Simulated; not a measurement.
# AlH4 (doublet): trial inputs and their diagnosis at distance Al1–H5 = 4.319 Å

2 inputs are run for AlH4 (doublet) as typed; the log has to tell whether the result can be used and what must change.

The runs use an electronic-structure code, Gaussian basis; the settings change from run to run.

## 1. What is computed

The geometry derives from a PBE0/def2-TZVP stationary point (not a proven minimum). One bond is set to the value named and the two fragments are kept rigid.

5 atoms, charge 0, spin multiplicity 2.

Atoms are counted from 1 here; the program's logs count them from 0.

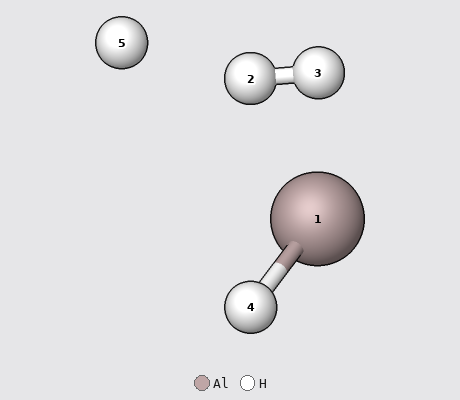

The geometry (aluminium light grey, hydrogen white); atoms are numbered from 1 in the order of the file.

## 2. Try 1

in.yaml reads:

```yaml
crystal:
  periodic: [false, false, false]
  atoms:
    - {symbol: Al, position_ang: [-0.104110, 0.076722, -0.129078]}
    - {symbol: H, position_ang: [0.404479, 0.078377, 1.989462]}
    - {symbol: H, position_ang: [-0.361309, 0.067669, 1.960079]}
    - {symbol: H, position_ang: [0.689058, 1.459885, -0.185107]}
    - {symbol: H, position_ang: [2.054682, -3.659713, -0.309154]}
basis:
  gaussian: {orbitals: 6-31G}
magnetization: {spin_polarized: false, initial_magnetization: 1}
correlation: {method: mp4, electrons: valence, diis_vectors: 12}
```

Started as:

```
dft run in.yaml --threads 1 --pin off --events-out ev --progress --plain --max-ram 2393MiB
```

What it wrote:

```text
Error: YAML parse error: error: line 12 column 23: unknown variant `mp4`, expected one of mp2, rpa, ccsd, ccsd_t, bccd, bccd_t, ccsdt, ccsdt_q, ccsdt_q_b, ccsdtq, fci, sc_nevpt2, fic_nevpt4_sd, fic_mrcisd_q, fic_mrcisd_q_relaxed
  --> <input>:12:23
   |
10 |   gaussian: {orbitals: 6-31G}
11 | magnetization: {spin_polarized: false, initial_magnetization: 1}
12 | correlation: {method: mp4, electrons: valence, diis_vectors: 12}
   |                       ^ unknown variant `mp4`, expected one of mp2, rpa, ccsd, ccsd_t, bccd, bccd_t, ccsdt, ccsdt_q, ccsdt_q_b, ccsdtq, fci, sc_nevpt2, fic_nevpt4_sd, fic_mrcisd_q, fic_mrcisd_q_relaxed
```

It took 0.03 s on 1 thread of Arm Neoverse V2, shared host.

**Diagnosis.** The run was refused. The method's name isn't one that the program knows. Cure: name one from the list in the message.

## 3. Try 2

in.yaml reads:

```yaml
crystal:
  periodic: [false, false, false]
  atoms:
    - {symbol: Al, position_ang: [-0.104110, 0.076722, -0.129078]}
    - {symbol: H, position_ang: [0.404479, 0.078377, 1.989462]}
    - {symbol: H, position_ang: [-0.361309, 0.067669, 1.960079]}
    - {symbol: H, position_ang: [0.689058, 1.459885, -0.185107]}
    - {symbol: H, position_ang: [2.054682, -3.659713, -0.309154]}
basis:
  gaussian: {orbitals: def2-SVP}
correlation: {active_space: {window: {electrons: 3, orbitals: 3}}}
magnetization: {spin_polarized: true, initial_magnetization: 1}
```

Launched as before.

What it wrote:

```text
Error: invalid value for `correlation.active_space`: it starts from restricted Hartree–Fock orbitals; set hamiltonian.xc: hf without magnetization.spin_polarized
```

Wall time 0.03 s (1 thread of Arm Neoverse V2, shared host).

**Diagnosis.** The run was refused. An active space is asked on unrestricted orbitals. Cure: drop spin_polarized: true.

## 4. How the runs ended

```csv
try,level,ended,cause,time
1,'mp4'/6-31G,refused,the method's name isn't one that the program knows,0.03 s
2,"CASSCF(3,3)/def2-SVP",refused,an active space is asked on unrestricted orbitals,0.03 s
```

2 refused.
